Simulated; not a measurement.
Below: the electronic bands of C wire along [111], 14 atoms a period, H-terminated.

Method: DFT PBE, plane waves, PAW; bands of a perfect wire; PAW set soft_1. Settings: cutoff 420 eV, 1×1×13 k-mesh, Fermi-Dirac occupations, smearing width 0.05 eV, PAW set soft 1. The program's warnings: xc potential rough in thin density.

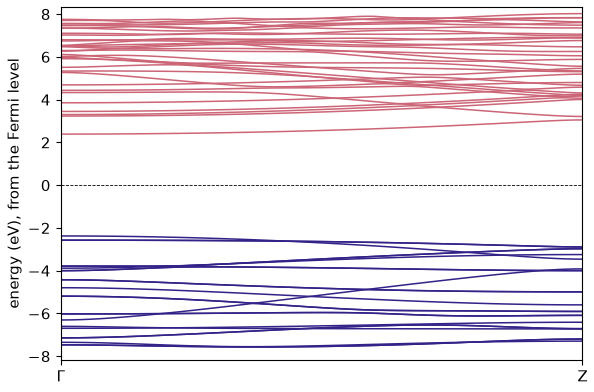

Electronic bands along the path; lines of filled and empty bands in two colours.

Question: What are the main numbers here, and why do they look so?

The 74 valence electrons fill 37 bands exactly, which allows a gap. The path shows a direct gap of 4.76 eV (valence top at Γ, conduction bottom at Γ).

The electronic bands at the labelled points (eV, zero at the Fermi level; v1 is the highest filled band, c1 the lowest empty one):

| point | v4 | v3 | v2 | v1 | c1 | c2 | c3 | c4 |
| --- | --- | --- | --- | --- | --- | --- | --- | --- |
| Γ | -3.78 | -2.57 | -2.57 | -2.38 | 2.39 | 3.23 | 3.30 | 3.45 |
| Z | -2.97 | -2.97 | -2.89 | -2.89 | 3.05 | 3.21 | 4.01 | 4.06 |

Run time: 49 s on 4 threads of AMD EPYC 7R13 (Zen 3), shared host (SCF, bands and DOS, PBE, H9C7, 32 atoms, k-mesh 1×1×13, cutoff 420 eV).

[Hosts, paths, dates, database ids (printed as entryN), source tags and the programs' standing remarks are cut or masked in the printed files.]
